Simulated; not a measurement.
# States layer by layer in Y/W(110)

The density of states of Y/W(110), projected onto the atoms of each layer (PBE, 6 × 6 k-points in the plane). Symbols along the top name the layers, the dashed line is the Fermi level. The brightest or darkest 1 % of values share one colour.

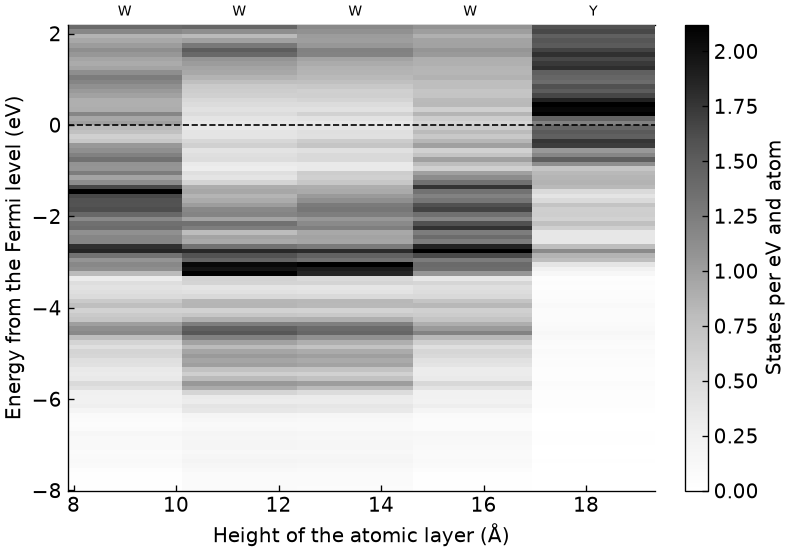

Within 1 eV of the Fermi level the Y layer at 18.1 Å has the most states, 1.54 per eV and atom, and the W layer at 11.2 Å the fewest, 0.49. There is one Y atom to 14.1 Å² of surface. Y sits on the upper face alone, in hollows; whether it would rather sit elsewhere isn't told here. The lower face is bare. Only some of the empty bands were computed, so the map stops below the last of them and may lack states near its top. Spin–orbit coupling is left out.

The run (relaxation of atoms and DOS, PBE, YW8, 18 atoms, k-mesh 6×6×1, cutoff 420 eV) took 8.6 min on 4 threads of Arm Neoverse V2, shared host.
